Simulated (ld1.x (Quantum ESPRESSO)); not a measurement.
# Ytterbium: generating and testing an ultrasoft potential

Aim: build the potential from the settings below, then test how well it stands in for the atom: other configurations, scattering, ghost states and the plane-wave cutoff that it needs.

The numbers are computed with ld1.x (Quantum ESPRESSO) 7.5 (PBE, scalar-relativistic, spin-unpolarised reference atom).

### Step 1. The atom and the settings

Typed settings, in words:

```
element                 : ytterbium (Yb, Z = 70)
type                    : ultrasoft
frozen core             : [Kr]
valence charge          : 34
reference configuration : 4d10 4f14 5s2 5p6 5d0 6s2 6p0
partial waves           : 5s (bound): rcut 1.55, rcutus 1.95 bohr; 6s (bound): rcut 1.55, rcutus 1.95 bohr; 5p (bound): rcut 2.65, rcutus 2.85 bohr; 6p (bound, empty): rcut 2.65, rcutus 2.85 bohr; 4d (bound): rcut 0.90, rcutus 1.00 bohr; 5d (bound, empty): rcut 0.90, rcutus 1.00 bohr; 4f (bound): rcut 1.05, rcutus 1.25 bohr; 4f channel at 1.15 Ry: rcut 1.05, rcutus 1.25 bohr
local potential         : all-electron potential smoothed inside 1.40 bohr (lloc = -1)
core correction         : a·sin(br)/r model core inside 0.60 bohr
augmentation charge     : PSQ, inside the norm-conserving radii
```

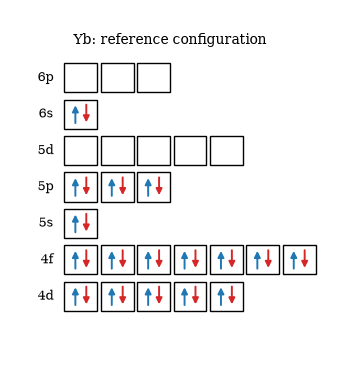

The outer shells as boxes. The arrows follow Hund's rule for the drawing; the calculation itself is spin-unpolarised.

The nodes and maxima of the atom's own shells, from an earlier all-electron run, set the scale for the radii.

All-electron outer shells of the reference configuration (PBE, scalar-relativistic, ld1.x):

| shell | level (eV) | outermost node (bohr) | outermost maximum (bohr) |
| --- | --- | --- | --- |
| 4s | -460.12 | 0.25 | 0.46 |
| 4p | -338.25 | 0.26 | 0.48 |
| 4d | -177.93 | 0.24 | 0.49 |
| 5s | -54.92 | 0.58 | 1.07 |
| 5p | -27.42 | 0.62 | 1.24 |
| 6s | -3.92 | 1.47 | 3.28 |
| 4f | -3.01 | – | 0.49 |
| 6p | -1.11 | 1.81 | 4.66 |
| 5d | -0.67 | 0.70 | 2.12 |

### Step 2. Generating the potential

Yb.in

```
 &input
   title='Yb', zed=70., rel=1, dft='PBE', iswitch=3,
   config='[Xe] 4f14 5d0 6s2 6p0',
   nld=4, rlderiv=3.10, eminld=-15.0, emaxld=5.0, deld=0.04
 /
 &inputp
   pseudotype=3, tm=.true., lloc=-1, rcloc=1.40,
   nlcc=.true., rcore=0.60,
   which_augfun='PSQ', rmatch_augfun_nc=.true.,
   file_pseudopw='Yb.UPF', file_wfcaegen='ae.wfc', file_wfcncgen='nc.wfc', file_beta='beta', file_chi='chi', file_wfcusgen='us.wfc'
 /
8
5S  1  0   2.00   0.00  1.55  1.95  0.0
6S  2  0   2.00   0.00  1.55  1.95  0.0
5P  2  1   6.00   0.00  2.65  2.85  0.0
6P  3  1   0.00   0.00  2.65  2.85  0.0
4D  3  2  10.00   0.00  0.90  1.00  0.0
5D  4  2   0.00   0.00  0.90  1.00  0.0
4F  4  3  14.00   0.00  1.05  1.25  0.0
4F  4  3   0.00   1.15  1.05  1.25  0.0
 &test
   configts(1)='4d10 4f14 5s2 5p6 5d0 6s2 6p0'
 /
```

The run is started by

```bash
$ ld1.x < Yb.in > Yb.out
```

What the program wrote to Yb.out (without the banner and most projector matrices):

```text
     Program LD1 v.7.5
     --------------------------- All-electron run ----------------------------

     Yb
     scalar relativistic calculation

     atomic number is 70.00
     dft =PBE   lsd =0 sic =0 latt =0  beta=0.20 tr2=1.0E-14
     Exchange-correlation= PBE
                           (   1   4   3   4   0   0   0)
     mesh =1269 r(mesh) =  99.63413 a.u. xmin = -7.00 dx = 0.01250
     1 Ry =  13.60569312 eV, c = 137.03599908

     n l     nl                  e(Ry)          e(Ha)          e(eV)
     1 0     1S 1( 2.00)     -4501.4844     -2250.7422    -61245.8154
     2 0     2S 1( 2.00)      -762.6556      -381.3278    -10376.4579
     2 1     2P 1( 6.00)      -672.0889      -336.0445     -9144.2359
     3 0     3S 1( 2.00)      -171.9014       -85.9507     -2338.8370
     3 1     3P 1( 6.00)      -144.6057       -72.3028     -1967.4603
     4 0     4S 1( 2.00)       -33.8182       -16.9091      -460.1197
     4 1     4P 1( 6.00)       -24.8609       -12.4305      -338.2503
     3 2     3D 1(10.00)      -111.3992       -55.6996     -1515.6638
     5 0     5S 1( 2.00)        -4.0368        -2.0184       -54.9231
     5 1     5P 1( 6.00)        -2.0154        -1.0077       -27.4211
     4 2     4D 1(10.00)       -13.0777        -6.5388      -177.9311
     4 3     4F 1(14.00)        -0.2214        -0.1107        -3.0118
     5 2     5D 1( 0.00)        -0.0489        -0.0245        -0.6658
     6 0     6S 1( 2.00)        -0.2880        -0.1440        -3.9184
     6 1     6P 1( 0.00)        -0.0813        -0.0406        -1.1057

     final scf error:  2.3E-15 reached in  38 iterations

     Etot =  -28119.618122 Ry,  -14059.809061 Ha, -382586.894903 eV

     Ekin =   30648.268580 Ry,   15324.134290 Ha,  416990.937056 eV
     Encl =  -69224.606105 Ry,  -34612.303052 Ha, -941848.747218 eV
     Eh   =   11042.278697 Ry,    5521.139348 Ha,  150237.855324 eV
     Exc  =    -585.559294 Ry,    -292.779647 Ha,   -7966.940066 eV

     normalization and overlap integrals

     s(1S/1S) =  1.000000  <r> =   0.0197  <r2> =    0.0005  r(max) =   0.0123
     s(2S/2S) =  1.000000  <r> =   0.0833  <r2> =    0.0082  r(max) =   0.0708
     s(2P/2P) =  1.000000  <r> =   0.0741  <r2> =    0.0067  r(max) =   0.0572
     s(3S/3S) =  1.000000  <r> =   0.2167  <r2> =    0.0537  r(max) =   0.1997
     s(3P/3P) =  1.000000  <r> =   0.2162  <r2> =    0.0542  r(max) =   0.1972
     s(4S/4S) =  1.000000  <r> =   0.4879  <r2> =    0.2688  r(max) =   0.4557
     s(4P/4P) =  1.000000  <r> =   0.5182  <r2> =    0.3057  r(max) =   0.4790
     s(3D/3D) =  1.000000  <r> =   0.1961  <r2> =    0.0451  r(max) =   0.1595
     s(5S/5S) =  1.000000  <r> =   1.2082  <r2> =    1.6466  r(max) =   1.0661
     s(5P/5P) =  1.000000  <r> =   1.4508  <r2> =    2.4071  r(max) =   1.2386
     s(4D/4D) =  1.000000  <r> =   0.5600  <r2> =    0.3644  r(max) =   0.4912
     s(4F/4F) =  1.000001  <r> =   0.7913  <r2> =    0.8865  r(max) =   0.4851
     s(5D/5D) =  1.000000  <r> =   3.9147  <r2> =   20.6167  r(max) =   2.1202
     s(6S/6S) =  1.000000  <r> =   3.9257  <r2> =   17.6385  r(max) =   3.2838
     s(6P/6P) =  1.000000  <r> =   5.8547  <r2> =   39.8916  r(max) =   4.6600

     ------------------------ End of All-electron run ------------------------

     --------------------- Generating US pseudopotential ---------------------

      Generating local potential from pseudized AE potential:
      Matching radius rcloc =   1.4000

      Local pseudo, rcloc= 1.386 Estimated cut-off energy=    13.02 Ry

      Computing core charge for nlcc:

       r > 0.61 : true rho core
       r < 0.61 : rho core = a sin(br)/r    a=  44.39  b=   4.24

      Integrated core pseudo-charge :   8.85
      Wfc-us  5S rcutus= 1.967  Estimated cut-off energy=    14.24 Ry
      Wfc-us  6S rcutus= 1.967  Estimated cut-off energy=    28.70 Ry
      Wfc-us  5P rcutus= 2.862  Estimated cut-off energy=    10.74 Ry
      Wfc-us  6P rcutus= 2.862  Estimated cut-off energy=    20.19 Ry
      Wfc-us  4D rcutus= 1.002  Estimated cut-off energy=   123.21 Ry
      Wfc-us  5D rcutus= 1.002  Estimated cut-off energy=    98.58 Ry
      Wfc-us  4F rcutus= 1.254  Estimated cut-off energy=   101.08 Ry
      Wfc-us  4F rcutus= 1.254  Estimated cut-off energy=   147.67 Ry

     Q pseudized with Bessel functions
     Expected ecutrho=     609.5243 due to l1=  2   l2=  3

     ------------------- End of pseudopotential generation -------------------

     [... the all-electron block is printed once more ...]


     Computing logarithmic derivative in   3.10426
     Computing logarithmic derivative in   3.10426
     Computing the partial wave expansion
     R is outside the sphere for l=    0 j= 0.00
     R is outside the sphere for l=    0 j= 0.00
     R is outside the sphere for l=    1 j= 0.00
     R is outside the sphere for l=    1 j= 0.00
     R is outside the sphere for l=    2 j= 0.00
     R is outside the sphere for l=    2 j= 0.00
     R is outside the sphere for l=    3 j= 0.00
     R is outside the sphere for l=    3 j= 0.00

     ---------------------- Testing the pseudopotential ----------------------

     Yb
     scalar relativistic calculation

     atomic number is 70.00   valence charge is 34.00
     dft =PBE   lsd =0 sic =0 latt =0  beta=0.20 tr2=1.0E-14
     mesh =1269 r(mesh) =  99.63413 xmin = -7.00 dx = 0.01250

     n l     nl             e AE (Ry)        e PS (Ry)    De AE-PS (Ry)
     3 2     4D   1(10.00)      -13.07770      -13.07766       -0.00004
     4 3     4F   1(14.00)       -0.22136       -0.22132       -0.00004
     1 0     5S   1( 2.00)       -4.03678       -4.03672       -0.00005
     2 1     5P   1( 6.00)       -2.01541       -2.01537       -0.00004
     4 2     5D   1( 0.00)       -0.04894       -0.04891       -0.00002
     2 0     6S   1( 2.00)       -0.28800       -0.28799       -0.00001
     3 1     6P   1( 0.00)       -0.08127       -0.08127       -0.00000

     eps = 1.2E-15  iter = 12

     Etot =  -28119.618122 Ry,  -14059.809061 Ha, -382586.894903 eV
     Etotps = -1353.531272 Ry,    -676.765636 Ha,  -18415.731120 eV

     Ekin =     222.301688 Ry,     111.150844 Ha,    3024.568544 eV
     Encl =   -2762.234906 Ry,   -1381.117453 Ha,  -37582.120469 eV
     Ehrt =    1192.171930 Ry,     596.085965 Ha,   16220.325433 eV
     Ecxc =    -129.750769 Ry,     -64.875384 Ha,   -1765.349144 eV
     (Ecc =     -25.409519 Ry,     -12.704759 Ha,    -345.714115 eV)
     Epseu=     123.980785 Ry,      61.990393 Ha,    1686.844516 eV

     ---------------------- End of pseudopotential test ----------------------
```

Run time: 3.4 s. Hardware: 1 thread of Neoverse-V2, shared host. (Generation and the later configuration tests together.)

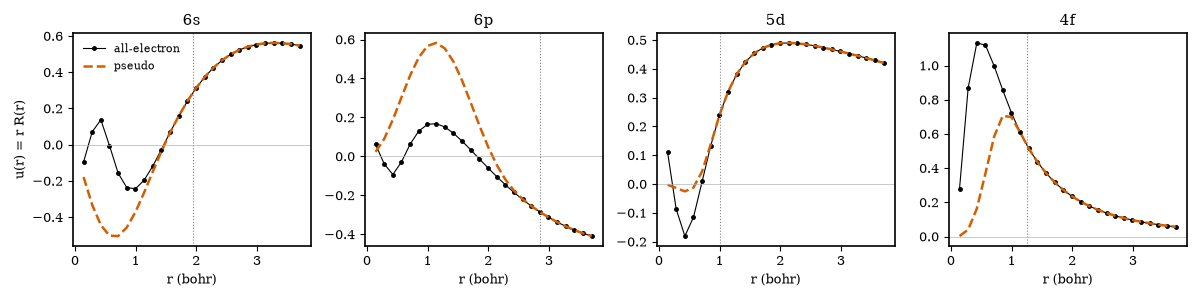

Bound waves of the atom and their pseudo partners (6s, 6p, 5d, 4f), with the matching radii dotted. The curves join 26 sampled radii, too few to resolve the innermost nodes.

[end of part 1 of 2]
